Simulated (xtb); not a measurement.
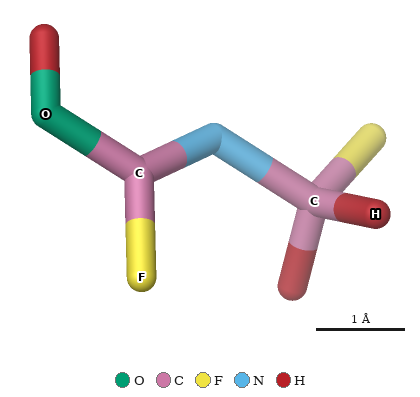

Fig. 1: The structure (stick view, seen at a tilt).

## Property calculation of C2H3F2NO

System: C2H3F2NO, SMILES OC(F)=NCF.
Method: GFN1-xTB, ALPB solvent benzaldehyde (xtb 6.7.1).

The geometry was optimised with GFN2-xTB.

## Input file (in.coord)
```
$coord angs
     0.4621800    -2.2154400    -0.2987600  O
     0.3616500    -0.9097400    -0.4102000  C
     0.9665900    -0.4897900    -1.5413700  F
    -0.2035100    -0.1641700     0.4042500  N
    -0.3098900     1.2470900     0.2817800  C
    -1.0684500     1.7032000     1.3177600  F
     0.0280100    -2.5145900     0.5119300  H
    -0.8162200     1.5547000    -0.6442100  H
     0.6681500     1.7425500     0.3617200  H
$end
```

## File .CHRG
```
0
```

## File .UHF
```
0
```

## File input.inp
```
$gbsa
   gbsagrid=vtight
$end
```

Launch command:
```bash
xtb in.coord --vfukui --dipole --json --gfn1 --alpb benzaldehyde -I input.inp > xtb.out 2> xtb.err
```

## Output
```
* xtb version 6.7.1
   ID    Z sym.   atoms
    1    8 O      1
    2    6 C      2, 5
    3    9 F      3, 6
    4    7 N      4
    5    1 H      7-9

           -------------------------------------------------
          |                Calculation Setup                |
           -------------------------------------------------

          program call               : xtb in.coord --vfukui --dipole --json --gfn1 --alpb benzaldehyde -I input.inp
          coordinate file            : in.coord
          omp threads                :                     1

########################################################################
[WARNING] Please study the warnings concerning your input carefully
-2- readin_getIntValue: could not parse 'vtight'
-1- prog_main_parseArguments: The use of '--gfn1' is discouraged, please use '--gfn 1' next time
########################################################################

           -------------------------------------------------
          |                 G F N 1 - x T B                 |
           -------------------------------------------------

      * Hamiltonian:
        H0-scaling (s, p, d)           1.850000    2.250000    2.000000
        zeta-weighting                 0.000000
      * Dispersion:
        s8                             2.400000
        a1                             0.630000
        a2                             5.000000
        s9                             0.000000
      * Repulsion:
        kExp                           1.500000
        rExp                           1.000000
      * Coulomb:
        alpha                          2.000000
        third order                    atomic
        anisotropic                    false
      * Halogen bond correction:
        rad-scale                      1.300000
        damping                        0.440000

      * Solvation model:               ALPB
        Solvent                        benzaldehyde
        Parameter file                 internal GFN1-xTB/ALPB
        Dielectric constant                1.8220E+01
        Reference state                gsolv [1 M gas/solution]
        Free energy shift                  6.6479E-03 Eh       4.1716E+00 kcal/mol
        Temperature                        2.9815E+02 K
        Density                            1.0400E+00 kg/L
        Solvent mass                       1.0612E+02 g/mol
        Interaction kernel             P16
        Born radius scaling (c1)           1.8347E+00
        Born radii integrator          GBOBC
        Born offset                        0.0000E+00 a0       0.0000E+00 AA
        H-bond correction              true
        Ion screening                  false
        Surface tension                    1.0000E-05 Eh       1.5569E+01 dyn/cm
        Grid points                               230 per atom

          ...................................................
          :                      SETUP                      :
          :.................................................:
          :  # basis functions                  30          :
          :  # atomic orbitals                  30          :
          :  # shells                           18          :
          :  # electrons                        36          :
          :  # halogen bonds                     0          :
          :  max. iterations                   250          :
          :  Hamiltonian                  GFN1-xTB          :
          :  restarted?                      false          :
          :  GBSA solvation                   true          :
          :  PC potential                    false          :
          :  electronic temp.          300.0000000     K    :
          :  accuracy                    1.0000000          :
          :  -> integral cutoff          0.2500000E+02      :
          :  -> integral neglect         0.1000000E-07      :
          :  -> SCF convergence          0.1000000E-05 Eh   :
          :  -> wf. convergence          0.2000000E-04 e    :
          :  Broyden damping             0.4000000          :
          :  net charge                          0          :
          :  unpaired electrons                  0          :
          ...................................................

 iter      E             dE          RMSdq      gap      omega  full diag
   1    -24.0762497 -0.240762E+02  0.739E+00    6.29       0.0  T
   2    -24.1553921 -0.791424E-01  0.434E+00    5.39       1.0  T
   3    -24.1551750  0.217059E-03  0.201E+00    5.76       1.0  T
   4    -24.1617627 -0.658766E-02  0.200E-01    5.46       1.0  T
   5    -24.1620701 -0.307349E-03  0.203E-02    5.51       1.6  T
   6    -24.1620718 -0.178656E-05  0.691E-03    5.51       4.8  T
   7    -24.1620720 -0.191736E-06  0.215E-03    5.52      15.5  T
   8    -24.1620721 -0.311491E-07  0.967E-04    5.52      34.5  T
   9    -24.1620721 -0.791983E-08  0.641E-05    5.52     520.4  T
  10    -24.1620721 -0.885336E-11  0.302E-05    5.52    1104.1  T

   *** convergence criteria satisfied after 10 iterations ***

         #    Occupation            Energy/Eh            Energy/eV
      -------------------------------------------------------------
         1        2.0000           -0.8915212             -24.2595
       ...           ...                  ...                  ...
        12        2.0000           -0.5773611             -15.7108
        13        2.0000           -0.5712024             -15.5432
        14        2.0000           -0.5651888             -15.3796
        15        2.0000           -0.5214047             -14.1881
        16        2.0000           -0.5151332             -14.0175
        17        2.0000           -0.4678084             -12.7297
        18        2.0000           -0.4608048             -12.5391 (HOMO)
        19                         -0.2580868              -7.0229 (LUMO)
        20                         -0.1384316              -3.7669
        21                         -0.1279468              -3.4816
        22                         -0.0890833              -2.4241
        23                         -0.0298851              -0.8132
       ...                                ...                  ...
        30                          0.6912626              18.8102
      -------------------------------------------------------------
                  HL-Gap            0.2027180 Eh            5.5162 eV
             Fermi-level           -0.3594458 Eh           -9.7810 eV

 SCC (total)                   0 d,  0 h,  0 min,  0.006 sec
 SCC setup                      ...        0 min,  0.000 sec (  3.728%)
 Dispersion                     ...        0 min,  0.000 sec (  0.407%)
 classical contributions        ...        0 min,  0.000 sec (  0.458%)
 integral evaluation            ...        0 min,  0.001 sec ( 22.456%)
 iterations                     ...        0 min,  0.002 sec ( 29.165%)
 molecular gradient             ...        0 min,  0.003 sec ( 41.853%)
 printout                       ...        0 min,  0.000 sec (  1.790%)

         :::::::::::::::::::::::::::::::::::::::::::::::::::::
         ::                     SUMMARY                     ::
         :::::::::::::::::::::::::::::::::::::::::::::::::::::
         :: total energy             -24.020454817815 Eh    ::
         :: total w/o Gsasa/hb       -24.017005156809 Eh    ::
         :: gradient norm              0.019657771282 Eh/a0 ::
         :: HOMO-LUMO gap              5.516238239234 eV    ::
         ::.................................................::
         :: SCC energy               -24.162072074110 Eh    ::
         :: -> electrostatic           0.099453723527 Eh    ::
         :: -> Gsolv                  -0.011490338035 Eh    ::
         ::    -> Gelec               -0.008040677030 Eh    ::
         ::    -> Gsasa               -0.007878270499 Eh    ::
         ::    -> Ghb                 -0.002219336205 Eh    ::
         ::    -> Gshift               0.006647945698 Eh    ::
         :: repulsion energy           0.143840975178 Eh    ::
         :: dispersion energy         -0.002223718883 Eh    ::
         :: halogen bond corr.         0.000000000000 Eh    ::
         :: add. restraining           0.000000000000 Eh    ::
         :: total charge               0.000000000000 e     ::
         :::::::::::::::::::::::::::::::::::::::::::::::::::::

Fukui index Calculation

Run single point for reduced species

 iter      E             dE          RMSdq      gap      omega  full diag
   1    -24.3111650 -0.243112E+02  0.209E+00    3.26       0.0  T
   2    -24.3399554 -0.287905E-01  0.980E-01    1.50       1.0  T
   3    -24.3419237 -0.196822E-02  0.467E-01    1.02       1.0  T
   4    -24.3420734 -0.149773E-03  0.167E-01    0.75       1.0  T
   5    -24.3420836 -0.101608E-04  0.258E-02    0.78       1.3  T
   6    -24.3420858 -0.221573E-05  0.386E-03    0.80       8.6  T
   7    -24.3420859 -0.728362E-07  0.104E-03    0.80      31.9  T
   8    -24.3420859 -0.344236E-08  0.313E-04    0.80     106.6  T
   9    -24.3420859  0.277325E-10  0.110E-04    0.80     304.4  T
  10    -24.3420859 -0.722338E-10  0.636E-06    0.80    5238.1  T
     SCC iter.                  ...        0 min,  0.002 sec
     gradient                   ...        0 min,  0.003 sec

Run single point for oxidized species

 iter      E             dE          RMSdq      gap      omega  full diag
   1    -23.6319602 -0.236320E+02  0.157E+00    5.52       0.0  T
   2    -23.6435104 -0.115502E-01  0.929E-01    5.24       1.0  T
   3    -23.6472061 -0.369576E-02  0.576E-01    5.42       1.0  T
   4    -23.6478142 -0.608042E-03  0.198E-01    5.33       1.0  T
   5    -23.6479470 -0.132834E-03  0.538E-02    5.36       1.0  T
   6    -23.6479520 -0.505363E-05  0.118E-02    5.36       2.8  T
   7    -23.6479523 -0.266721E-06  0.436E-03    5.36       7.6  T
   8    -23.6479523 -0.382742E-07  0.535E-04    5.36      62.3  T
   9    -23.6479524 -0.875982E-09  0.230E-04    5.36     144.9  T
  10    -23.6479524 -0.160917E-09  0.102E-04    5.36     327.4  T
  11    -23.6479524 -0.148042E-10  0.112E-05    5.36    2963.4  T
     SCC iter.                  ...        0 min,  0.001 sec
     gradient                   ...        0 min,  0.002 sec

Fukui functions:
     #        f(+)     f(-)     f(0)
     1O       0.105    0.110    0.107
     2C       0.229    0.070    0.149
     3F       0.133    0.101    0.117
     4N       0.267    0.210    0.239
     5C      -0.014    0.015    0.000
     6F       0.052    0.128    0.090
     7H       0.082    0.059    0.070
     8H       0.072    0.154    0.113
     9H       0.074    0.153    0.114
           -------------------------------------------------
          |                Property Printout                |
           -------------------------------------------------

    * Orbital Energies and Occupations

         #    Occupation            Energy/Eh            Energy/eV
      -------------------------------------------------------------
         1        2.0000           -0.8915212             -24.2595
       ...           ...                  ...                  ...
         6        2.0000           -0.6739238             -18.3384
         7        2.0000           -0.6439896             -17.5238
         8        2.0000           -0.6381851             -17.3659
         9        2.0000           -0.6332440             -17.2314
        10        2.0000           -0.5989723             -16.2989
        11        2.0000           -0.5943736             -16.1737
        12        2.0000           -0.5773611             -15.7108
        13        2.0000           -0.5712024             -15.5432
        14        2.0000           -0.5651888             -15.3796
        15        2.0000           -0.5214047             -14.1881
        16        2.0000           -0.5151332             -14.0175
        17        2.0000           -0.4678084             -12.7297
        18        2.0000           -0.4608048             -12.5391 (HOMO)
        19                         -0.2580868              -7.0229 (LUMO)
        20                         -0.1384316              -3.7669
        21                         -0.1279468              -3.4816
        22                         -0.0890833              -2.4241
        23                         -0.0298851              -0.8132
        24                          0.0037789               0.1028
        25                          0.1059554               2.8832
        26                          0.2531535               6.8887
        27                          0.2865968               7.7987
        28                          0.3136074               8.5337
        29                          0.3566984               9.7063
        30                          0.6912626              18.8102
      -------------------------------------------------------------
                  HL-Gap            0.2027180 Eh            5.5162 eV
             Fermi-level           -0.3594458 Eh           -9.7810 eV

  Mulliken/CM5 charges         n(s)   n(p)   n(d)
     1O    -0.49322 -0.68403   1.681  4.812  0.000
     2C     0.61643  0.75049   0.923  2.460  0.000
     3F    -0.25952 -0.27414   1.831  5.428  0.000
     4N    -0.42451 -0.62445   1.496  3.929  0.000
     5C     0.33886  0.32503   0.992  2.669  0.000
     6F    -0.29661 -0.32002   1.823  5.473  0.000
     7H     0.41425  0.59208   0.586  0.000  0.000
     8H     0.05173  0.11705   0.948  0.000  0.000
     9H     0.05261  0.11798   0.947  0.000  0.000

Wiberg/Mayer (AO) data.
largest (>0.10) Wiberg bond orders for each atom

 ---------------------------------------------------------------------------
     #   Z sym  total        # sym  WBO       # sym  WBO       # sym  WBO
 ---------------------------------------------------------------------------
     1   8 O    2.096 --     2 C    1.110     7 H    0.812     4 N    0.121
     2   6 C    3.851 --     4 N    1.779     1 O    1.110     3 F    0.909
     3   9 F    1.075 --     2 C    0.909     4 N    0.111
     4   7 N    3.050 --     2 C    1.779     5 C    0.991     1 O    0.121
                             3 F    0.111
     5   6 C    3.856 --     4 N    0.991     8 H    0.962     9 H    0.962
                             6 F    0.902
     6   9 F    0.987 --     5 C    0.902
     7   1 H    0.842 --     1 O    0.812
     8   1 H    1.015 --     5 C    0.962
     9   1 H    1.016 --     5 C    0.962
 ---------------------------------------------------------------------------

Topologies differ in total number of bonds
Writing topology from bond orders to xtbtopo.mol

 dipole moment from electron density (au)
     X       Y       Z
   0.1459  -0.3776  -0.0528  total (Debye):    1.038

           -------------------------------------------------
          | TOTAL ENERGY              -24.020454817815 Eh   |
          | GRADIENT NORM               0.019657771282 Eh/α |
          | HOMO-LUMO GAP               5.516238239234 eV   |
           -------------------------------------------------

------------------------------------------------------------------------
------------------------------------------------------------------------
 total:
 *  cpu-time:     0 d,  0 h,  0 min,  0.026 sec
 * ratio c/w:     1.000 speedup
 SCF:
 *  cpu-time:     0 d,  0 h,  0 min,  0.006 sec
 * ratio c/w:     1.000 speedup
```

## Standard error
```
normal termination of xtb
```

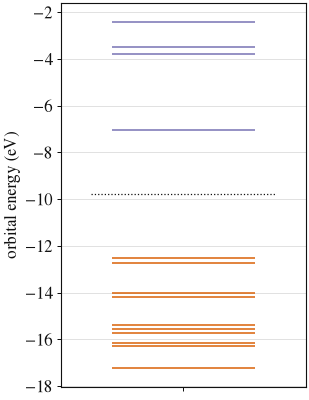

Fig. 2: Orbital energies near the frontier; the dotted line parts filled from empty levels, and levels within 0.02 eV of each other stand side by side. Highest filled −12.54 eV, lowest empty −7.02 eV, 5.52 eV apart.

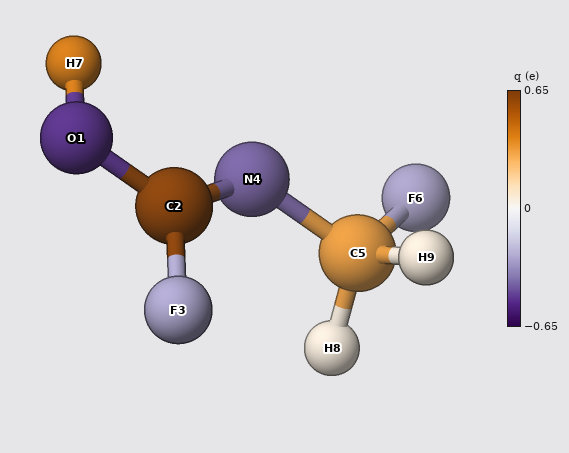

Fig. 3: Mulliken charges, as the colour of each atom (ball-and-stick view, seen at a tilt; atoms are numbered from 1 in the order of the input). By element: O −0.49, C +0.34 to +0.62, F −0.30 to −0.26, N −0.42 and H +0.05 to +0.41 e.

## Key numbers

```tsv
quantity	value
outcome	converged
electrons treated	36
total energy	−24.020455 hartree
dispersion energy	−0.002224 hartree
solvation energy	−0.011490 hartree
basis functions	30
HOMO	−12.54 eV
LUMO	−7.02 eV
dipole moment	1.04 D
hardware	1 thread of Intel Xeon (Sapphire Rapids), 360 GiB of memory available, shared host
peak memory	0.068 GiB
```

## Remarks

Settings chosen away from the usual ones: method = gfn1-xtb; task = vfukui; x = {"surface_grid": "vtight"}; geo = {"prev": 1}; partner = base; sm = ALPB; solvent = benzaldehyde. Notes on the run: -2- readin_getIntValue: could not parse 'vtight'.
